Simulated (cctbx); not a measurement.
# Bonding in the diffraction of AuSb₂

AuSb₂ (space group Fm3̄m, No. 225); a = 6.886 Å. Static structure factors of the conventional cell, from a density by PBE in GPAW (a 450 eV cutoff and 6 × 6 × 6 k-points), are set against those of free spherical atoms at the same places. The cell and the atoms were relaxed with PBE first. The right panel gives the relative changes of the structure factors for X-rays and for electrons, without the weakest reflections.

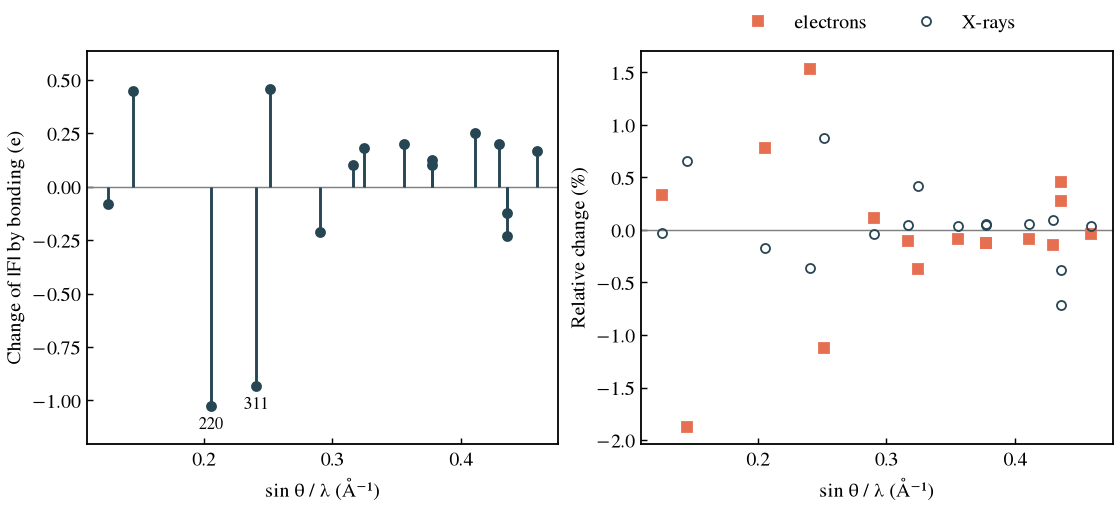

Among the reflections shown the largest change is on 220: |F| goes from 592.30 to 591.27 e, a change of −0.2 %. Past 0.29 Å⁻¹ no reflection shown changes by more than 0.26 e. The outer electrons, which bonding moves, are spread out in space, so they scatter to low angles; the compact cores rule the rest. Electrons feel the nuclei and the electrons together, and at low angles the two nearly cancel, so the same change of density weighs more: for electrons the structure factor of 200 changes by −1.9 %, for X-rays by 0.7 %.

```
reflection  d (Å)  free atoms (e)  crystal (e)  change (e)
       111  3.976          292.92       292.84      −0.079
       200  3.443           68.23        68.68       0.446
       220  2.435          592.30       591.27      −1.026
       311  2.076          255.62       254.69      −0.932
       222  1.988           51.88        52.34       0.455
       400  1.722          527.76       527.55      −0.214
       331  1.580          232.59       232.69       0.101
       420  1.540           43.48        43.66       0.180
```

The structure is taken as given: this run doesn't tell whether it is the form that the compound takes at room conditions.

Values given without a source come from calculations.

Measured cost of this study's runs, whether or not they are used above (Sb2Au), all on 1 thread of Intel Xeon at 2.80GHz (Skylake/Cascade Lake), shared host:

| program | run | level | atoms | k-mesh | cutoff | wall time |
| --- | --- | --- | --- | --- | --- | --- |
| GPAW | SCF and density | PBE | 3 | 6×6×6 | 450 eV | 21 s |
| cctbx | structure factors | – | – | – | – | 0.41 s |

Each time is that of one step. Some steps read the files of earlier runs, which need not all be listed here.
